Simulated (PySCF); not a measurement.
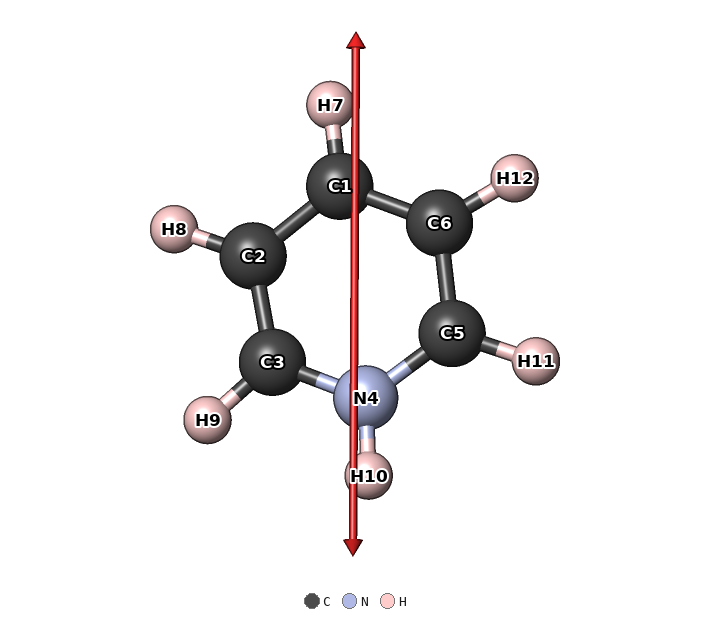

The double arrow shows the direction of the transition dipole to excited singlet state 4 (its length means nothing). Charge +1, singlet. Geometry: a frame of a GFN2-xTB molecular-dynamics simulation, not a minimum. Properties computed with TDDFT PBE0/def2-SVPD, vertical, gas phase, core orbitals frozen in the response (PySCF 2.14.0).

### How is the transition polarised?

Nearly parallel to the C5–C6 bond.

### Give its energy, strength and character.

7.47 eV (166 nm), oscillator strength 0.23, of mixed character, with the largest part HOMO−3 → LUMO (weight 0.47); transition dipole 2.83 D.

The TDDFT PBE0/def2-SVPD run behind this (12 atoms in its input) took 11 s of wall time on one thread of Intel Xeon Platinum 8581C, with a peak memory of 0.76 GiB. The host was shared with other jobs.
